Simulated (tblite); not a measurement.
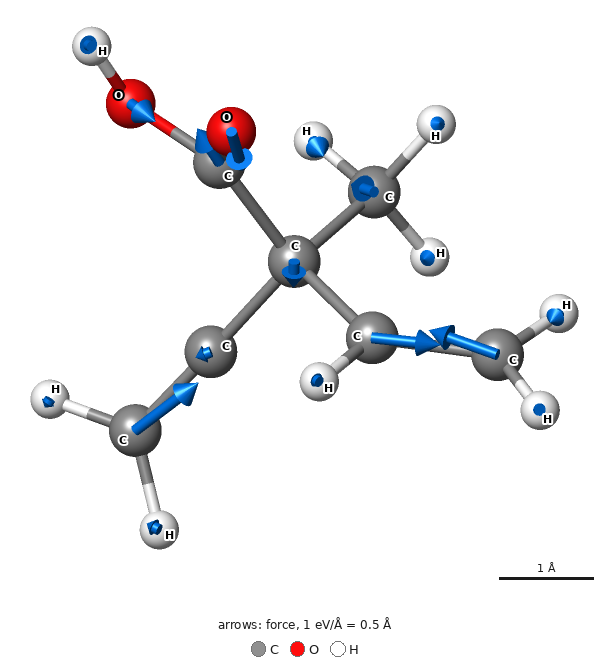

Starting geometry of C₇H₉O₂ (multiplicity 2) with the computed forces as blue arrows. The picture is a ball-and-stick view, seen at a tilt.

Theory: GFN2-xTB geometry optimisation, gas phase in tblite. 

### Is this structure relaxed? If not, where do the atoms go?

It isn't relaxed: the largest force vector, on a C atom, is 1.91 eV/Å. The final displacements have little in common with the starting forces (cosine between the two patterns 0.16). An H atom moves most after the best rigid fit: 1.67 Å. By element the largest moves are H 1.67 Å, O 1.34 Å, C 0.42 Å. Some distances before and after: C–C 1.351 → 1.320 Å, C–H 1.111 → 1.086 Å, C–O 1.360 → 1.340 Å, C–C 1.547 → 1.531 Å. Among the angles between lasting bonds that change: C–C–C 179.0° → 143.3°, C–C–C 111.7° → 100.0°, C–O–H 103.5° → 109.8°. Among other motions, groups turn about C–C by about 40°, C–C by about 20°. Over 167 geometry steps the energy falls by 40.2 kJ/mol. Cost: 0.75 s on 1 thread of AMD EPYC 9R45 96-Core Processor (shared host).
